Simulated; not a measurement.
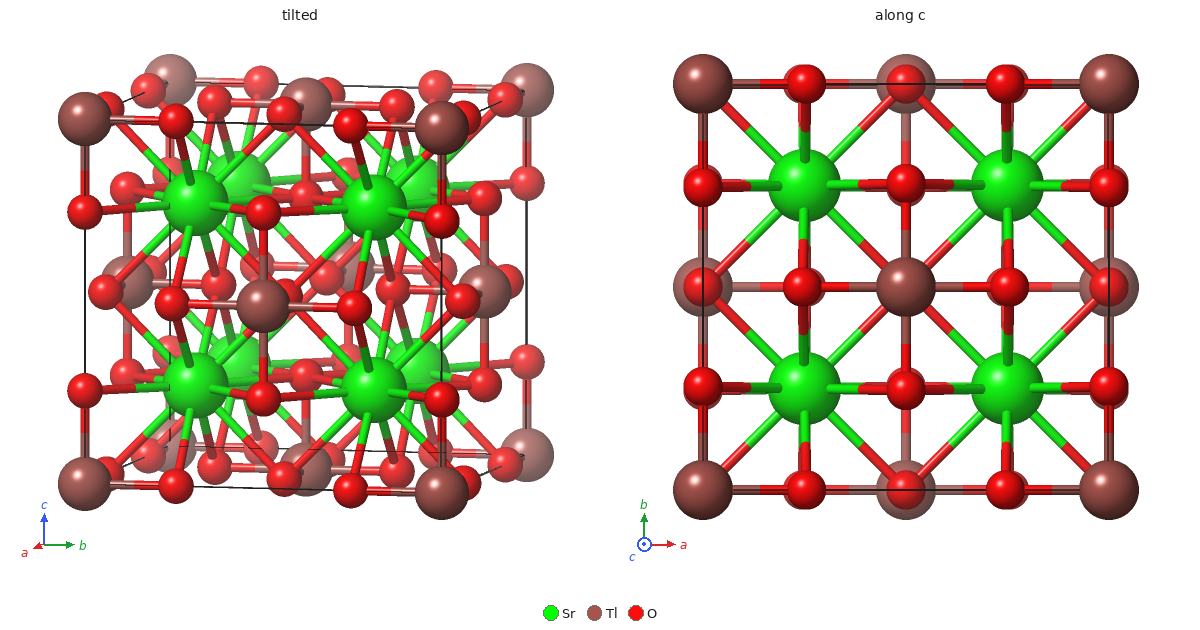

A ball-and-stick rendering, viewed slightly off an axis and along the c axis. The parallelepiped is the conventional unit cell. Cell: a = 8.06 Å, b = 8.06 Å, c = 8.06 Å, α = 90.00°, β = 90.00°, γ = 90.00°.

It goes back to a structure type filled with these elements by a generator (whether the compound takes this form wasn't checked). Earlier steps of the study may have refined or changed the cell and positions. It was run through an electronic-structure code as a DFT input.

Question: What structure is drawn here?

Answer: Composition: Sr2TlO6. Its lattice is face-centred cubic, its space group Fm-3m (No. 225). One cell contains 8 Sr, 4 Tl, 24 O, 36 atoms in all. Sr bonds to twelve O in a cuboctahedral arrangement at about 2.9 Å. Tl is linked to six O in an octahedral arrangement at about 2.1 Å. About every O there are four Sr and one Tl in a distorted square pyramidal arrangement (about 2.9 Å to Sr, 2.1 Å to Tl). With all bonds counted the structure is a three-dimensional framework. Leaving out the bonds to Sr, what remains is separate TlO6 groups.

The numbers come from an electronic-structure code, DFT PBE, scalar-relativistic, plane waves, PAW, using an energy cutoff of 420 eV, k-points about 0.17 Å⁻¹ apart, Gaussian smearing of 0.1 eV, no spin polarisation.

Question: What is the electronic character?

Answer: A metal: bands cross the Fermi level.

Question: Give the Bader charge of each element.

Answer: Sr +1.63 e; Tl +1.67 e; O -0.82 e.

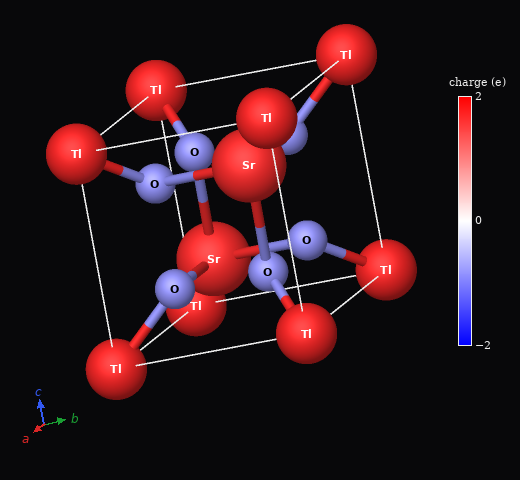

The atoms coloured by those charges. The run's cell of 9 atoms is drawn, so axes and origin can differ from the first picture.

Question: Does this geometry sit at a stationary point of the energy?

Answer: Yes. All forces vanish to within 0.01 eV/Å. The pressure is 0.0 GPa, close to zero.

Timing: the PBE single point behind this (9 atoms in its input) took 82 s (wall time) on one thread of Arm Neoverse V2, with a peak memory of 0.6 GiB. Launch command: `dft run input.yaml --threads 1 --pin off --max-ram 2048MiB --backend cpu --events-out ev --progress --plain --runs-dir out`. The host was shared, so the time is rough. The program was a development build.
